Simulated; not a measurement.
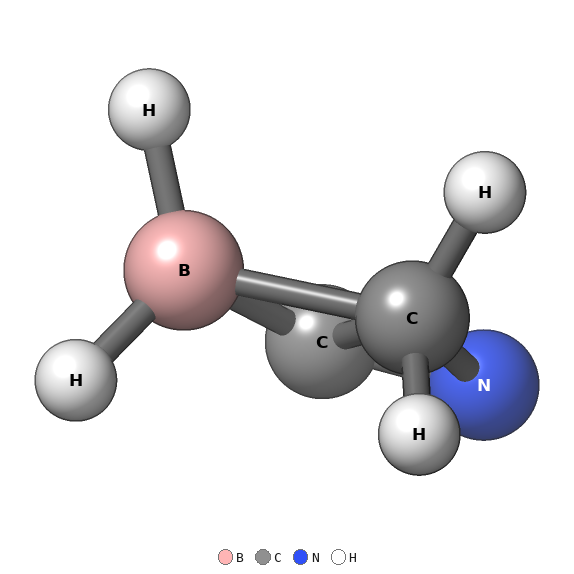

The picture shows the input geometry.

The calculation was set up as follows.

```yaml
crystal:
  periodic: [false, false, false]
  atoms:
    - {symbol: B, position_ang: [-0.741354, 0.553566, -0.339332]}
    - {symbol: C, position_ang: [-0.694064, -0.676222, 0.557028]}
    - {symbol: N, position_ang: [0.172349, -1.401292, 0.997966]}
    - {symbol: C, position_ang: [0.766932, -0.228026, 0.076068]}
    - {symbol: H, position_ang: [-1.084119, 0.368099, -1.466914]}
    - {symbol: H, position_ang: [-0.908936, 1.598377, 0.211670]}
    - {symbol: H, position_ang: [1.368951, 0.413995, 0.704127]}
    - {symbol: H, position_ang: [1.212339, -0.685699, -0.796413]}
basis:
  gaussian: {orbitals: "6-31G*"}
hamiltonian: {xc: {name: revPBE}, dispersion: d4}
md: {timestep: 1 fs, n_steps: 30, ensemble: nvt_langevin, temperature: 500, initial_velocities: maxwell_boltzmann, friction: 0.01, seed: 785}
```

It was started with:

```sh
dft run in.yaml --threads 2 --pin off --events-out ev --progress --plain --max-ram 4352MiB
```

Result (its end):

```
mean field -4301.60397885 eV, -158.0810304909 hartree, gradient 2.1e-5 eV, S^2 0.000000; 1 other end points of the search recorded, 0 dependent functions left out
the calculation of the forces begins
reference -4301.60400536 eV, -158.0810314652 hartree; 14, 14 occupied and 54, 54 virtual orbitals, 823 factors
md step    30: t =    30.00 fs  T =   296.3 K  F+E_penalty+E_count = -4302.06090405 eV  E_kin = 0.306442 eV  (50 SCF iters, 5 dispersion substeps)
Total energy: -4302.06093056 eV, -158.0978231564 hartree
Atom 0 at    -0.942502     0.555920    -0.252469 Å, force     0.132907     0.945480     0.863916 eV/Å
Atom 1 at    -0.601512    -0.649998     0.585719 Å, force    -0.514787    -0.147186     1.189234 eV/Å
Atom 2 at     0.323406    -1.323122     1.152041 Å, force    -0.920661     0.428404    -0.985482 eV/Å
Atom 3 at     0.793236    -0.462573    -0.047068 Å, force     0.321593    -0.679643    -1.264887 eV/Å
Atom 4 at    -1.580929     0.592026    -1.284475 Å, force     0.385208    -0.317890     0.190006 eV/Å
Atom 5 at    -0.720764     1.648709     0.396436 Å, force    -0.264308    -1.299569    -0.750653 eV/Å
Atom 6 at     1.374593     0.380614     0.293378 Å, force     0.724693     0.243766    -0.229035 eV/Å
Atom 7 at     1.006965    -1.052284    -0.991688 Å, force     0.135355     0.826638     0.986901 eV/Å
Dipole moment:     0.143319     0.105473    -0.246705 e Å
```

The run converged.

The calculation behind this (8 atoms in its input) took 23 s (wall time) on 2 threads of Arm Neoverse V2. The host was shared, and the program was a development build.
